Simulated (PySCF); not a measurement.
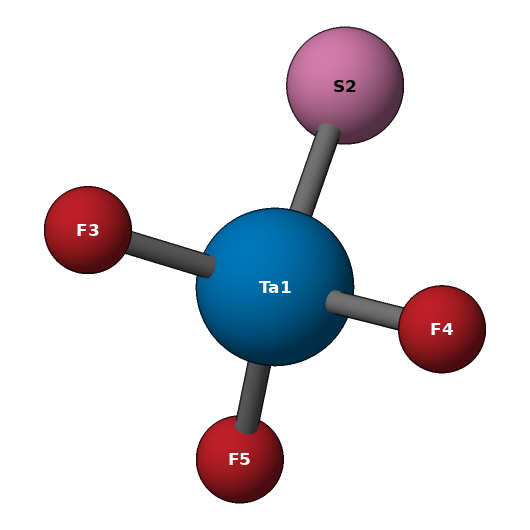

The questions are on atomic polar tensor charges. Charge 0, singlet. The geometry was computed by an optimisation with PBE0/def2-SVP with core potentials. Method: RKS-based PBE0, Ta def2-SVP with ECP60, S def2-SVP, F def2-SVP; scalar-relativistic core potentials; density fitting (PySCF 2.14.0).

List the atomic polar tensor charges.

```tsv
atom	value (e)
Ta1	2.38
S2	−0.55
F3	−0.61
F4	−0.61
F5	−0.61
```

The search tried a few shapes and spins; others may lie lower.

Run time: the PySCF run behind this (5 atoms in its input) needed 58 s of wall time on 2 threads of Arm Neoverse N1. The host was shared, so the time is rough.
